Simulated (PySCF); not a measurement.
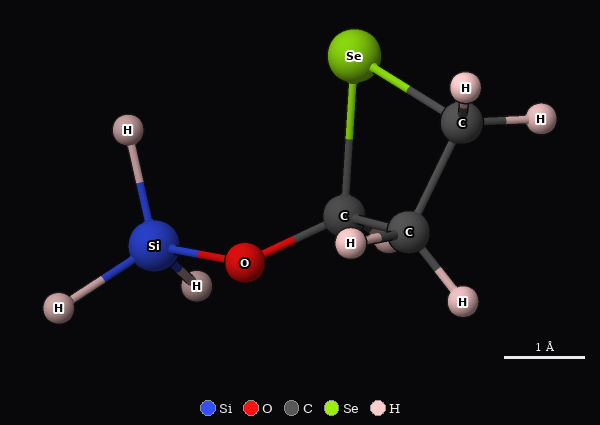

Figure 1. The structure (ball-and-stick view, seen at a tilt). Bond lengths as drawn: C–C 1.52 to 1.53 Å, C–H 1.10 to 1.11 Å, C–O 1.38 Å, C–Se 1.97 to 2.02 Å, H–Si 1.49 to 1.50 Å and O–Si 1.68 Å.

# NMR shielding calculation of C$_{3}$H$_{8}$OSeSi

System: C$_{3}$H$_{8}$OSeSi.
Method: GIAO PBE0/pcSseg-1 NMR shielding, non-relativistic, IEF-PCM chloroform (PySCF 2.14.0).

The geometry comes from this level: PBE0-D3(BJ)/def2-SVP. It belongs to a series of runs on one base structure; here: solvent chloroform. Figures and captions count atoms from 1; the log counts them from 0 in places.

Input file:
```
{"job": {"kind": "nmr", "xc": "PBE0", "basis": "pcSseg-1", "solvent": "chloroform", "pop": false}, "charge": 0, "multiplicity": 1}
Si    -1.710204     1.496212     0.415288
O     -0.484887     0.357913     0.526035
C      0.841407     0.654503     0.314887
C      1.790268    -0.497640     0.622929
C      2.944288     0.282410     1.254147
Se     1.788654     1.832268     1.653274
H     -1.754806     2.074778    -0.963195
H     -1.464001     2.598586     1.393349
H     -2.972958     0.777295     0.723399
H      1.001888     1.098762    -0.684500
H      1.294043    -1.127905     1.375250
H      2.049953    -1.129297    -0.243356
H      3.405412    -0.170828     2.141369
H      3.728714     0.569614     0.540005
```

The first line tells a small driver script what to run in PySCF; the rest is the geometry in Å.

Launched with:
```bash
OMP_NUM_THREADS=1 python <driver script> task.json out
```

The program's output:
```
coarse grid: 54240 points
cycle   1  E = -2884.4038070828  dE = -4.176e-01  |g| = 8.943e-01  |ddm| = 3.490e+00
cycle   2  E = -2884.2974313859  dE =  1.064e-01  |g| = 1.057e+00  |ddm| = 1.210e+00
cycle   3  E = -2884.4733753754  dE = -1.759e-01  |g| = 2.500e-01  |ddm| = 9.768e-01
cycle   4  E = -2884.4840331910  dE = -1.066e-02  |g| = 4.652e-02  |ddm| = 2.088e-01
cycle   5  E = -2884.4843913639  dE = -3.582e-04  |g| = 1.887e-02  |ddm| = 5.027e-02
cycle   6  E = -2884.4844757646  dE = -8.440e-05  |g| = 3.253e-03  |ddm| = 1.766e-02
cycle   7  E = -2884.4844774102  dE = -1.646e-06  |g| = 1.207e-03  |ddm| = 3.505e-03
final grid: 112808 points
cycle   8  E = -2884.4844960670  dE =  2.444e-07  |g| = 1.628e-03  |ddm| = 3.036e-03
cycle   9  E = -2884.4844954046  dE =  6.625e-07  |g| = 2.331e-03  |ddm| = 3.573e-03
cycle  10  E = -2884.4844967251  dE = -1.320e-06  |g| = 1.885e-04  |ddm| = 2.113e-03
cycle  11  E = -2884.4844967330  dE = -7.951e-09  |g| = 1.922e-05  |ddm| = 1.468e-04
cycle  12  E = -2884.4844967331  dE = -8.731e-11  |g| = 7.076e-06  |ddm| = 2.430e-05
```

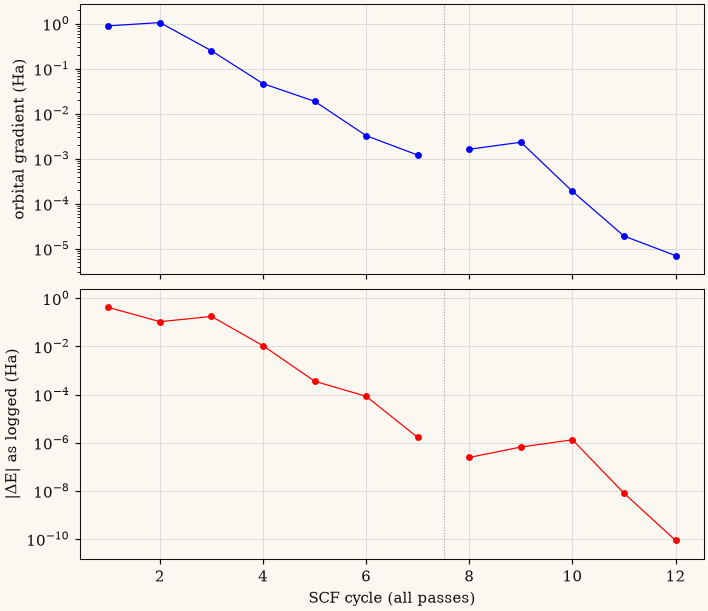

Figure 2. Convergence of the self-consistent field: orbital gradient and size of the energy change against the SCF cycle. The dotted line marks the change from a coarse to the final integration grid. The first 7 cycles use a coarse grid, the final grid takes over at cycle 8, and the field converges after 12 cycles in all.

```
converged SCF energy = -2884.4844967331

GIAO shielding tensors (ppm)
atom      isotropic    diamagn.    paramagn.     s11        s22        s33       span
  0 Si     385.765     878.671    -492.906    336.988    355.037    465.271    128.283
  1 O      254.375     397.626    -143.252    210.366    240.529    312.230    101.864
  2 C      102.088     236.872    -134.784     62.087    105.311    138.865     76.778
  3 C      139.485     245.539    -106.054    104.143    144.344    169.968     65.825
  4 C      167.916     250.023     -82.107    145.337    170.870    187.541     42.204
  5 Se    1315.970    3000.443   -1684.473    660.115   1071.291   2216.503   1556.388
  6 H       26.638      28.546      -1.908     23.485     24.600     31.830      8.345
  7 H       26.681      28.245      -1.564     22.859     26.443     30.741      7.882
  8 H       26.601      28.549      -1.948     23.201     24.658     31.943      8.742
  9 H       25.352      28.768      -3.416     19.790     27.520     28.747      8.957
 10 H       27.918      29.390      -1.472     24.629     27.511     31.613      6.984
 11 H       28.364      29.073      -0.709     23.786     25.398     35.909     12.123
 12 H       28.702      27.742       0.960     23.912     25.723     36.470     12.558
 13 H       28.239      28.276      -0.037     23.483     26.004     35.230     11.748
```

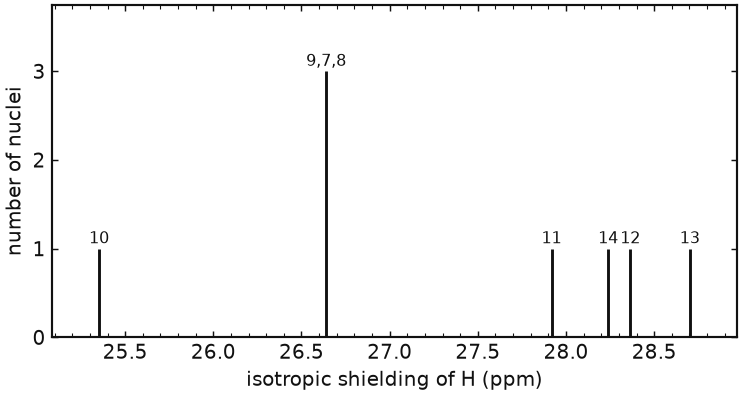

Figure 3. Isotropic shieldings of the hydrogen nuclei in this fixed geometry, labelled by atom number; shielding grows to the right, so chemical shift grows to the left. The least shielded is H10 (25.4 ppm), the most shielded H13 (28.7 ppm).

Key numbers:

| quantity | value |
| --- | --- |
| outcome | converged |
| total energy | −2884.484497 hartree |
| HOMO | −6.30 eV |
| LUMO | −0.60 eV |
| dipole moment | 1.84 D |
| isotropic shielding, Si | 385.8 ppm |
| isotropic shielding, O | 254.4 ppm |
| isotropic shielding, C | 102.1 to 167.9 ppm |
| isotropic shielding, Se | 1316.0 ppm |
| isotropic shielding, H | 25.4 to 28.7 ppm |
| hardware | 1 CPU thread, shared host |
| wall time | 20 s |
| peak memory | 0.96 GiB |

Remarks:

Spin–orbit coupling is left out, which matters for the heavy atoms.

Hardware used: one thread of Intel Xeon Platinum 8488C. The machine was shared with other jobs.
